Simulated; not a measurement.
# Single-point calculation, with input and output: GaP2

The run: single-point calculation of GaP2 (6 atoms in the cell). Method and program: DFT, PBE, plane waves, PAW, no spin polarisation.

The structure was made by a generator, so it may or may not be a known phase. Figures and captions count atoms from 1; the log counts them from 0 in places.

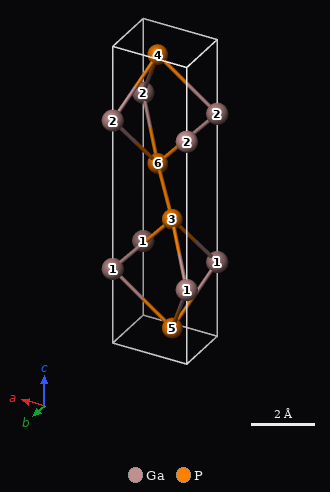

The structure as given in the input (ball-and-stick view of the cell of the calculation, seen at an oblique angle; atoms are numbered from 1 in the order of the input). An atom can appear more than once, as a periodic image.

### The input
```yaml
crystal:
  lattice:
    - [3.4343130154, 0.0, 0.0]
    - [-1.7171565077, 2.9742023159, 0.0]
    - [0.0, 0.0, 9.8498830048]
  atoms:
    - { symbol: Ga, position: [0.0, 0.0, 0.25] }
    - { symbol: Ga, position: [0.0, 0.0, 0.75] }
    - { symbol: P, position: [0.3333333333, 0.6666666667, 0.4334708438] }
    - { symbol: P, position: [0.6666666667, 0.3333333333, 0.9334708438] }
    - { symbol: P, position: [0.3333333333, 0.6666666667, 0.0665291562] }
    - { symbol: P, position: [0.6666666667, 0.3333333333, 0.5665291562] }
basis:
  ecutwfc: 420
kpoints:
  mp_grid: { grid: [12, 12, 4] }
hamiltonian:
  xc: pbe
scf:
  occupations: { method: gaussian, width: 0.1 }
  initial_density: { chi_scale: 0.3 }
output:
  forces: true
  eigenvalues: true
  stress: true
```

Launched with:
```bash
dft run input.yaml --threads 1 --pin off --max-ram 2560MiB --backend cpu --events-out ev --progress --plain --runs-dir out
```

### What the program printed
```
Engine: dft, x86_64-unknown-linux-gnu
Pseudopotentials: kind: paw
Pseudopotential: Ga, paw, valence charge 13, recommended cutoff 420 eV (normal), Ga.paw
Pseudopotential: P, paw, valence charge 5, recommended cutoff 420 eV (normal), P.paw
Functional definition: PBE
  parameter kappa = 0.804
  parameter beta = 0.06672455060314922
  exchange = pbe_x(kappa = kappa, mu = beta*pi^2/3)
  correlation = pbe_c(beta = beta)
Crystal: 6 atoms, lattice volume = 100.610 Å³
Basis set: ecut = 420 eV, 1953 PW (Γ), exchange–correlation on 48×48×144 points (8 copies of the dense FFT grid, shifted against one another)
Bands: 29, of which v1, the nominal top of the filled ones, is band 23 counted from 1 (22 counted from 0)
Symmetry: 24 space group operations
Space group: P63/mmc (ITA 194), of the structure as read, at distance tolerance 4.7e-5 Å
k-points: 57 of 576
Non-local potential: Ga, projectors of the file, l = 0: 2, l = 1: 2, l = 2: 3, l = 3: 1
Non-local potential: P, projectors of the file, l = 0: 2, l = 1: 2, l = 2: 2
PAW form: soft (Blöchl's): semilocal exchange-correlation on the pseudo side does not see the compensation charge
PAW one-centre angular grid: Ga, 590 points (default); XC on 64 Gauss nodes
PAW one-centre angular grid: P, 110 points (default); XC on 64 Gauss nodes
Initial density: superposition of atomic densities (chi_scale 0.3, normalization cell, long waves kept (reshape's long-wave potential 0.09 eV rms))
Initial wavefunctions: pseudopotential atomic-orbital guess
Functional: x = pbe(κ = 0.804, μ = 0.2195149727645171), c = pbe(β = 0.06672455060314922)
SCF iter   1: F=—  HF=-10590.344479 eV  |F-HF|=—  |Δ(HF+E_count)|=         —  Δρ=5.27e-2  dr2=7.22e0  ethr=3.10e-3  ⟨swp⟩=6.9  Hψ=7995  notcnv=0
preconditioner: auto → Kerker (q_TF=auto, 2.395 Å⁻¹)  [metal: Δε(μ)=0.025 eV  Ē_g=13.553 eV  σ=0.100 eV  W_gap=0.14  n_scr=24 (ndim 8)  ℏωp=25.1 eV  f_vac=0.000  D(μ)=1.51/eV (n_scr^D=4)]
SCF iter   2: F=—  HF=-10589.004828 eV  |F-HF|=—  |Δ(HF+E_count)|=    1.34e0  Δρ=2.66e-2  dr2=2.39e0  ethr=3.10e-3  ⟨swp⟩=2.7  Hψ=3805  notcnv=0  defer=59
SCF iter   3: F=—  HF=-10588.423857 eV  |F-HF|=—  |Δ(HF+E_count)|=   5.81e-1  Δρ=1.41e-2  dr2=3.44e-1  ethr=3.10e-3  ⟨swp⟩=2.9  Hψ=3385  notcnv=0  defer=59
SCF iter   4: F=—  HF=-10588.246114 eV  |F-HF|=—  |Δ(HF+E_count)|=   1.78e-1  Δρ=4.26e-3  dr2=2.14e-2  ethr=7.48e-4  ⟨swp⟩=2.9  Hψ=3777  notcnv=0  defer=55
SCF iter   5: F=—  HF=-10588.246167 eV  |F-HF|=—  |Δ(HF+E_count)|=   5.35e-5  Δρ=6.67e-4  dr2=5.42e-4  ethr=4.64e-5  ⟨swp⟩=3.0  Hψ=2993  notcnv=0  defer=55
SCF iter   6: F=—  HF=-10588.246388 eV  |F-HF|=—  |Δ(HF+E_count)|=   2.21e-4  Δρ=2.77e-4  dr2=8.61e-5  ethr=1.18e-6  ⟨swp⟩=2.1  Hψ=2885  notcnv=0  defer=55
SCF iter   7: F=—  HF=-10588.246433 eV  |F-HF|=—  |Δ(HF+E_count)|=   4.52e-5  Δρ=4.38e-5  dr2=1.94e-6  ethr=1.87e-7  ⟨swp⟩=2.0  Hψ=2914  notcnv=0  defer=55
SCF iter   8: F=—  HF=-10588.246434 eV  |F-HF|=—  |Δ(HF+E_count)|=   1.39e-6  Δρ=1.51e-5  dr2=2.82e-7  ethr=4.22e-9  ⟨swp⟩=2.0  Hψ=2898  notcnv=0  defer=55
SCF iter   9: F=-10588.246434 eV  HF=-10588.246434 eV  |F-HF|=9.11e-10  |Δ(HF+E_count)|=   9.18e-8  Δρ=3.65e-6  dr2=1.91e-8  ethr=2.17e-10  ⟨swp⟩=11.8  Hψ=8443  notcnv=0
SCF 1 converged in 9 iterations: F = -10588.246434 eV  dr2 = 1.91e-8
  greatest PAW one-centre occupation: 0.995 electrons in one spin orbital (limit 2), on the Ga atom at site 1 (counted from 0), in its partial waves of l = 2
SCF converged after 9 iterations
Free energy (F): -10588.246434 eV
Harris-Foulkes:  -10588.246434 eV  (|F-HF|=9.11e-10)
Internal energy: -10588.235818 eV  (E = F + TS)
E sigma→0 (E₀):  -10588.241126 eV
Entropy (-TS):   -0.010617 eV (-1.769 meV/atom)
Fermi energy:    9.932557 eV
--- Per-component energies (eV) ---
  E_band       = -1.783931
  E_kinetic    = 510.966393
  E_local      = -4220.493702  (includes V_loc(G=0)·N_el)
  E_nonlocal   = 979.472319
  E_hartree    = 1965.915473
  E_xc         = -385.160866
  E_vxc        = -360.360788  (∫ρ·V_xc dr)
  E_paw        = -6249.235465  (= ΣΔE_a)
  E_vpaw       = -843.199975  (= ΣTr[D̂ρ^β])
  E_aug_tail   = -0.000217  (compensation charges beyond the density's cutoff)
  E_ewald      = -3189.699753
  E_smearing   = -0.010617  (= −TS)
  E_closure    = -0.000000  (closes the sum)
  Σ components = -10588.246434   (vs F -10588.246434, Δ=0.00e0)
--- Forces (eV/Å), atoms counted from 1 ---
  atom   1  Ga     0.00000000     0.00000000     0.00000000
  atom   2  Ga     0.00000000    -0.00000000     0.00000000
  atom   3  P     -0.00000000    -0.00000000    -0.00025124
  atom   4  P     -0.00000000     0.00000000    -0.00025124
  atom   5  P     -0.00000000    -0.00000000     0.00025124
  atom   6  P     -0.00000000     0.00000000     0.00025124
  max |Σ_I F_I| component: 3.70e-17 eV/Å
--- Stress (GPa, compression-positive) ---
        0.001515      -0.000000       0.000000
       -0.000000       0.001515       0.000000
        0.000000       0.000000       0.008747
  P = ⅓ Tr σ = 0.0039 GPa (0.039 kbar)
--- Band table (eV; the first three rows and the last of 57) ---
  k-point 0: bands = ["-5.3426", "-4.9672", "-4.9672", "-4.9666", "-4.9666", "-4.9363", "-4.9137", "-4.9137", "-4.9122", "-4.9122", "-4.8657", "-4.8638", "-1.4331", "1.1276", "2.2869", "7.5285", "8.1293", "8.1293", "8.2551", "8.2551", "8.5558", "10.8935", "10.8935", "11.2472", "11.6248", "11.6248", "12.3722", "13.0816", "14.8993"]
  k-point 1: bands = ["-5.2930", "-5.0093", "-4.9671", "-4.9671", "-4.9667", "-4.9667", "-4.9134", "-4.9134", "-4.9124", "-4.9124", "-4.8641", "-4.8637", "-1.1946", "0.3723", "3.2280", "6.3064", "8.1462", "8.1462", "8.2350", "8.2350", "9.6015", "10.9825", "10.9825", "11.0886", "11.4914", "11.4914", "12.5378", "13.0823", "15.1890"]
  k-point 2: bands = ["-5.1619", "-5.1619", "-4.9669", "-4.9669", "-4.9669", "-4.9669", "-4.9129", "-4.9129", "-4.9129", "-4.9129", "-4.8636", "-4.8636", "-0.5472", "-0.5472", "4.7106", "4.7106", "8.1890", "8.1890", "8.1890", "8.1890", "10.5821", "10.5821", "11.2163", "11.2163", "11.2164", "11.2164", "12.9089", "12.9089", "15.8916"]
  k-point 56: bands = ["-5.0082", "-5.0082", "-4.9712", "-4.9712", "-4.9578", "-4.9578", "-4.9264", "-4.9264", "-4.8920", "-4.8920", "-1.1363", "-1.1363", "-0.8180", "-0.8180", "2.6069", "2.6069", "4.6994", "4.6994", "5.6303", "5.6303", "5.7067", "5.7067", "9.8203", "9.8203", "11.1960", "11.1960", "11.4254", "11.4254", "15.8056"]
```

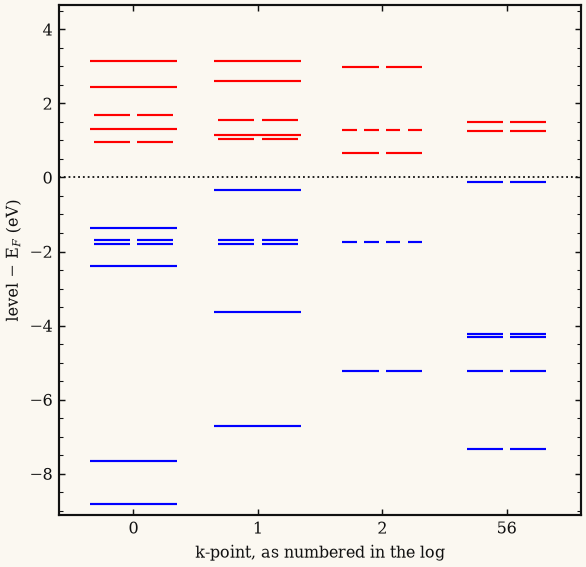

Kohn–Sham levels near the Fermi level (dotted) at the few k-points that the log prints; levels within 0.02 eV of each other stand side by side. The system is metallic on the full mesh.

### Summary

| quantity | value |
| --- | --- |
| outcome | converged |
| space group (tolerance 0.01 Å) | P6₃/mmc (194) |
| electrons treated | 46 |
| free energy | −10588.2464 eV |
| Fermi energy | 9.933 eV |
| gap on the k-point mesh | none (metallic) |
| pressure | 0.00 GPa |
| largest force (length of the vector) | under 0.001 eV/Å |
| hardware | 1 thread of Intel Xeon @ 2.50GHz (Skylake/Cascade Lake), 189 GiB of memory available, shared host |
| wall time | 20 s |
| peak memory | 0.43 GiB |

### Notes

Settings chosen away from the usual ones: scf.initial_density.chi_scale set to 0.3.
